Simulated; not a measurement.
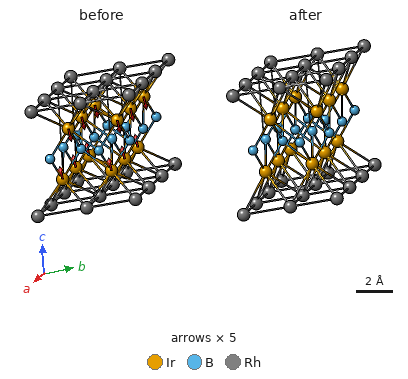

The structure of crystalline B$_{2}$Ir$_{2}$Rh (a generated structure, set up in I4/mmm) before (left) and after (right) a relaxation, at one scale. The red arrows give the displacements (the part carried along by the change of the cell is left out), 5 times their true length.

A ball-and-stick model of the cell of the calculation, repeated 3 × 2 × 1 with one cell outlined, seen slightly off an axis.

The start is a swapped structure.

Method: DFT, PAW plane waves, r2SCAN. (plane-wave cutoff 500 eV; k-point mesh 7 × 7 × 7; occupations cold; smearing width 0.1901 eV; no spin polarisation; cell and atoms relaxed; force threshold 0.03 eV/Å; at most 40 steps)

Question: Describe what moved and what it gained.

Answer: The largest moves relative to the cell, 0.16 Å, are those of Ir atoms. B and Rh stay in place. The drawn cell changes as follows: a = b 2.943 → 2.814 Å (−4.4 %), c 6.604 → 7.389 Å (+11.9 %), α 77.1° → 79.0°, β 77.1° → 79.0°; the volume changes by +3.8 %. Near-neighbour distances that change, for instance: Ir–Rh 2.616 → 2.796 Å, Ir–Ir 2.943 → 2.814 Å, Rh–Rh 2.943 → 2.814 Å, B–Ir 2.135 → 2.126 Å. Bond angles that change, for instance: Ir–B–Ir 87.1° → 82.9°, Ir–B–Ir 121.7° → 124.2°. The space group stays I4/mmm (No. 139). The energy falls by 1.076 eV per cell of the calculation in 7 accepted moves (9 points after the start). Largest force component: 2.5 eV/Å at the start, 0.00015 eV/Å at the end. Pressure: 16.99 GPa at the start and 0.00 GPa at the end. At 2 points the geometry stayed and the basis and grid were re-selected for the new cell (energy shift of 3.9 meV per cell of the calculation at most each time). The run took 64 s on 2 threads of Arm Neoverse V2, with other jobs on the host, peak memory 0.56 GiB.
